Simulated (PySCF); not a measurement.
# ClNa (SMILES [Na][Cl]) at FCI/STO-6G

What is the energy change on altering one bond length of ClNa at FCI/STO-6G? 

The calculation is run with PySCF 2.14.0.

### Step 1. The molecule

ClNa has 2 atoms, charge 0, and is taken as a singlet. As SMILES, `[Na][Cl]`. The shape is that of a PBE0-D4/def2-TZVP optimisation.

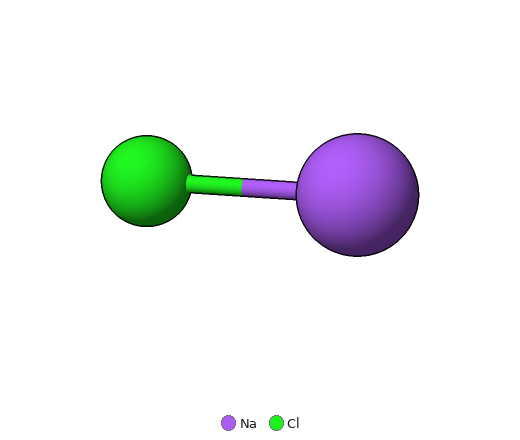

The structure, seen from a chosen angle (sodium purple, chlorine green).

### Step 2. The energy at FCI/STO-6G

The input, input.py:

```python
from pyscf import gto, mcscf

system = gto.M(
    atom=[
    ('Na', (-0.989600, 0.304100, -0.517000)),
    ('Cl', (1.019100, -0.364200, 0.521000)),
],
    verbose=4,
    basis='sto-6g',
    max_memory=1860,
    charge=0,
)

calc0 = system.RHF()
calc0.conv_tol = 1e-10
calc0.kernel()
if not calc0.converged:
    calc0 = calc0.newton().run(calc0.mo_coeff, calc0.mo_occ)

cas = mcscf.CASCI(calc0, calc0.mo_coeff.shape[-1] - 6, (system.nelec[0] - 6, system.nelec[1] - 6))  # full CI above the frozen core
cas.fix_spin_(ss=0.0)
cas.kernel()
e_tot = cas.e_tot
print('E = %.10f Eh' % e_tot)
```

The run is started by

```bash
$ OMP_NUM_THREADS=1 python input.py
```

Standard output:

```text
PySCF version 2.14.0

[INPUT] num. atoms = 2
[INPUT] num. electrons = 28
[INPUT] charge = 0
[INPUT] spin (= nelec alpha-beta = 2S) = 0
[INPUT] symmetry False subgroup None
[INPUT] Mole.unit = angstrom
[INPUT] Symbol           X                Y                Z      unit          X                Y                Z       unit  Magmom
[INPUT]  1 Na    -0.989600000000   0.304100000000  -0.517000000000 AA   -1.870072972870   0.574665714480  -0.976988406400 Bohr   0.0
[INPUT]  2 Cl     1.019100000000  -0.364200000000   0.521000000000 AA    1.925819893544  -0.688238254567   0.984547310898 Bohr   0.0

nuclear repulsion = 41.9707342851655
number of shells = 10
number of NR pGTOs = 108
number of NR cGTOs = 18
basis = sto-6g
ecp = {}

******** <class 'pyscf.scf.hf.RHF'> ********
method = RHF
initial guess = minao
damping factor = 0
level_shift factor = 0
DIIS = <class 'pyscf.scf.diis.CDIIS'>
diis_start_cycle = 1
diis_space = 8
diis_damp = 0
SCF conv_tol = 1e-10
SCF conv_tol_grad = None
SCF max_cycles = 50
direct_scf = True
direct_scf_tol = 1e-13
Set gradient conv threshold to 1e-05
Initial guess from minao.
init E= -618.635547979281
  HOMO = -0.551293561601576  LUMO = 0.248761133290324  gap/eV = 21.77060
cycle= 1 E= -619.295230630165  delta_E= -0.66  |g|= 0.16  |ddm|= 1.06
  HOMO = -0.176850875465349  LUMO = 0.372412042893318  gap/eV = 14.94621
cycle= 2 E= -619.307448083173  delta_E= -0.0122  |g|= 0.0393  |ddm|= 0.323
  HOMO = -0.196101388398884  LUMO = 0.39097697203847  gap/eV = 15.97522
cycle= 3 E= -619.308032869745  delta_E= -0.000585  |g|= 0.00815  |ddm|= 0.0604
  HOMO = -0.201776122159341  LUMO = 0.392078164098269  gap/eV = 16.15960
cycle= 4 E= -619.308072602647  delta_E= -3.97e-05  |g|= 0.00101  |ddm|= 0.0219
  HOMO = -0.20211239020678  LUMO = 0.392099377911328  gap/eV = 16.16933
cycle= 5 E= -619.30807337319  delta_E= -7.71e-07  |g|= 8.98e-05  |ddm|= 0.003
  HOMO = -0.202108473324041  LUMO = 0.392094137136573  gap/eV = 16.16908
cycle= 6 E= -619.308073380929  delta_E= -7.74e-09  |g|= 1.24e-05  |ddm|= 0.000339
  HOMO = -0.20211485152925  LUMO = 0.392096030615081  gap/eV = 16.16930
cycle= 7 E= -619.308073381017  delta_E= -8.81e-11  |g|= 1.05e-06  |ddm|= 3.3e-05
  HOMO = -0.202114485918353  LUMO = 0.392095908785599  gap/eV = 16.16929
Extra cycle  E= -619.308073381018  delta_E= -1.25e-12  |g|= 2.65e-07  |ddm|= 1.96e-06
converged SCF energy = -619.308073381018

******** <class 'pyscf.mcscf.casci.CASCI'> ********
CAS (8e+8e, 12o), ncore = 6, nvir = 0
natorb = False
canonicalization = True
sorting_mo_energy = False
******** <class 'pyscf.fci.addons.SpinPenaltyFCISolver'> ********
max. cycles = 200
conv_tol = 1e-08
davidson only = True
linear dependence = 1e-12
level shift = 0.001
max iter space = 12
nroots = 1
pspace_size = 400
spin = None
Density matrix diagonal elements [1.99766485 1.99393409 1.99393409 1.99440391 1.99965231 1.9965334
 1.99970867 1.99970867 0.00473979 0.00628185 0.00628185 0.00715652]
CASCI converged
CASCI E = -619.352730368840  E(CI) = -75.8873965926222  S^2 = 0.0000000
E = -619.3527303688 Eh
```

It took 4.5 s on 1 thread of Arm Neoverse V1, shared host; peak memory 0.15 GiB.

### Step 3. The distorted shape at the same level

The input, calc.py:

```python
from pyscf import gto, mcscf

mol = gto.M(
    atom=[
    ('Na', (-1.391349, 0.437763, -0.724605)),
    ('Cl', (1.019100, -0.364200, 0.521000)),
],
    basis='sto-6g',
    spin=0,
    max_memory=1860,
    verbose=3,
    charge=0,
)

mf = mol.RHF()
mf.conv_tol = 1e-10
mf.kernel()
if not mf.converged:
    mf = mf.newton().run(mf.mo_coeff, mf.mo_occ)

cas = mcscf.CASCI(mf, mf.mo_coeff.shape[-1] - 6, (mol.nelec[0] - 6, mol.nelec[1] - 6))  # full CI above the frozen core
cas.fix_spin_(ss=0.0)
cas.kernel()
energy = cas.e_tot
print('Final energy', energy)
```

The run is started by

```bash
$ OMP_NUM_THREADS=1 python calc.py
```

Standard output:

```text
converged SCF energy = -619.263392630916
CASCI E = -619.305818993891  E(CI) = -73.4849631164166  S^2 = 0.0000000
Final energy -619.3058189938909
```

Run time: 4.5 s. Hardware: 1 thread of Arm Neoverse V1, shared host; peak memory 0.15 GiB.

### Step 4. What came out

Level: FCI/STO-6G, 6 core orbitals frozen.

| quantity | value |
| --- | --- |
| first shape: total energy | -619.35273 Eh |
| first shape: dipole moment (Hartree–Fock density) | 9.87 D |
| first shape: HOMO energy (Hartree–Fock orbitals) | -5.50 eV |
| first shape: LUMO energy (Hartree–Fock orbitals) | 10.67 eV |
| first shape: HOMO–LUMO gap (Hartree–Fock orbitals) | 16.17 eV |
| first shape: correlation energy (6 core orbitals frozen) | -44.7 mEh |
| distorted shape: total energy | -619.30582 Eh |
| distorted shape: dipole moment (Hartree–Fock density) | 12.52 D |
| distorted shape: HOMO energy (Hartree–Fock orbitals) | -4.21 eV |
| distorted shape: LUMO energy (Hartree–Fock orbitals) | 9.25 eV |
| distorted shape: HOMO–LUMO gap (Hartree–Fock orbitals) | 13.46 eV |
| distorted shape: correlation energy (6 core orbitals frozen) | -42.4 mEh |
| energy change with the Na1–Cl2 bond stretched from 2.358 to 2.829 Å | 1.277 eV |

**Reading.** With the Na1–Cl2 bond stretched from 2.358 to 2.829 Å the energy rises by 1.28 eV (123 kJ/mol). The first shape isn't relaxed at this level, so the change isn't measured from a minimum.
